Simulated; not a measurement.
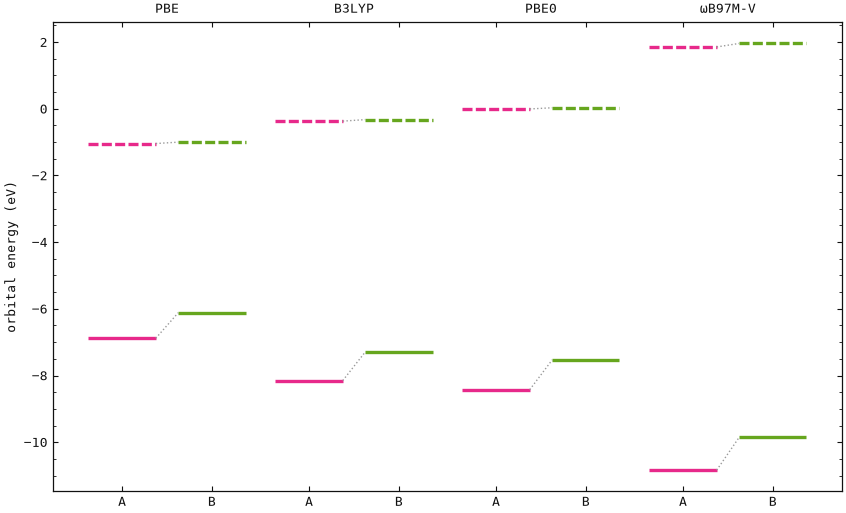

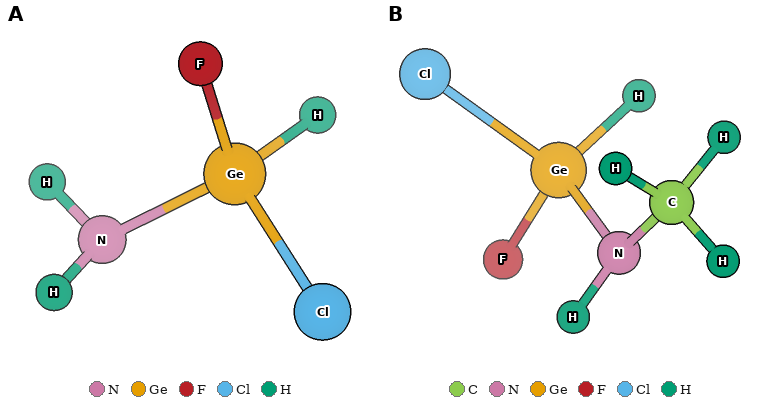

One change: A, GeNH₃ClF (SMILES [NH2][Ge@@H]([F])[Cl]), becomes B, CH₅ClFGeN (SMILES C[NH][Ge@@H]([F])[Cl]). H on N is replaced by CH₃. HOMO (solid) and LUMO (dashed) computed in def2-TZVPP at PBE0-D4/def2-TZVP geometries, both minima by their frequencies, gas phase. Empty levels above zero depend strongly on the basis.

> What does the change do to HOMO and LUMO?

PBE: the HOMO rises by 0.76 eV, the LUMO rises by 0.04 eV, and the separation goes from 5.84 to 5.12 eV. B3LYP: the HOMO rises by 0.86 eV, the LUMO rises by 0.05 eV, and the separation goes from 7.78 to 6.97 eV. PBE0: the HOMO rises by 0.89 eV, the LUMO rises by 0.03 eV, and the separation goes from 8.42 to 7.56 eV. ωB97M-V: the HOMO rises by 0.98 eV, the LUMO rises by 0.11 eV, and the separation goes from 12.69 to 11.82 eV.

> Do the functionals agree on the effect?

They agree on the direction for both levels; the HOMO shift lies between 0.76 and 0.98 eV and the LUMO shift between 0.03 and 0.11 eV, while the separations themselves differ by up to 6.9 eV between functionals.

Known limits of this run: one conformer of each flexible molecule.
